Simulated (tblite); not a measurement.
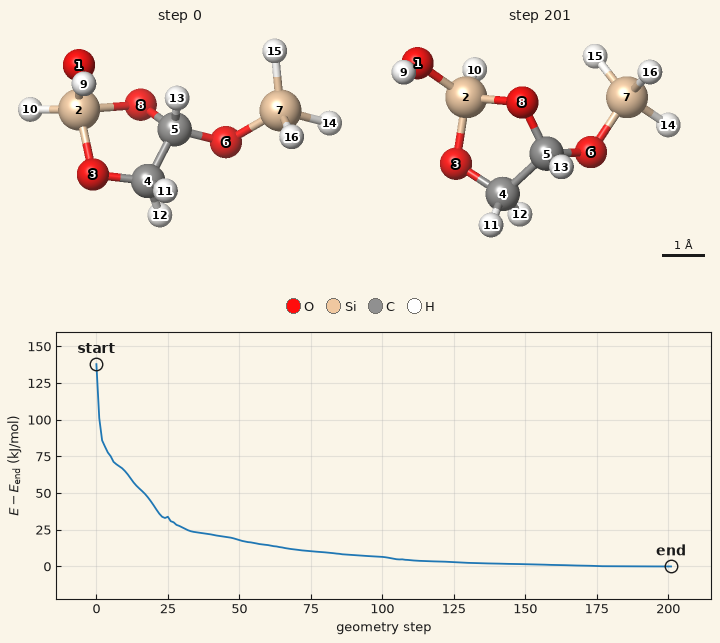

First and last geometry of a relaxation of C₂H₈O₄Si₂, with the history of the run. Style: ball-and-stick. Shown at a tilt.

Theory: GFN2-xTB geometry optimisation, gas phase (tblite). 

What do the curves and the structures tell?

Answer. It converged. The energy falls by 137.9 kJ/mol in 201 geometry steps. H10 moves most after the best rigid fit: 2.27 Å. Largest moves by element: H 2.27 Å, O 2.14 Å, C 1.17 Å, Si 0.77 Å. Some distances before and after: Si2–O3 1.748 → 1.636 Å, Si2–O8 1.745 → 1.647 Å, O1–Si2 1.694 → 1.606 Å, C4–C5 1.482 → 1.552 Å. Among the angles between lasting bonds that change: Si2–O8–C5 96.9° → 111.1°, O1–Si2–H10 116.1° → 104.4°, O6–Si7–H14 107.1° → 96.8°. Among other motions, torsion angles change about C5–O6 by about 95°, C5–O8 by about 70°, Si2–O8 by about 65°.

```csv
step,"E − E(0), kJ/mol"
0,0.00
1,-36.81
2,-51.99
3,-56.23
4,-60.24
5,-62.81
6,-66.63
7,-68.29
8,-69.64
9,-71.00
10,-72.93
20,-96.19
30,-111.29
40,-116.07
50,-119.98
60,-123.36
70,-126.50
80,-128.33
90,-130.22
100,-131.42
111,-133.87
121,-134.61
131,-135.53
141,-136.03
151,-136.53
161,-136.93
171,-137.39
181,-137.81
191,-137.91
201,-137.94
```

Timing: the GFN2-xTB geometry optimisation behind this (16 atoms in its input) took 2.7 s of wall time on one thread of Arm Neoverse N1, with a peak memory of 0.18 GiB. The host was shared with other jobs.
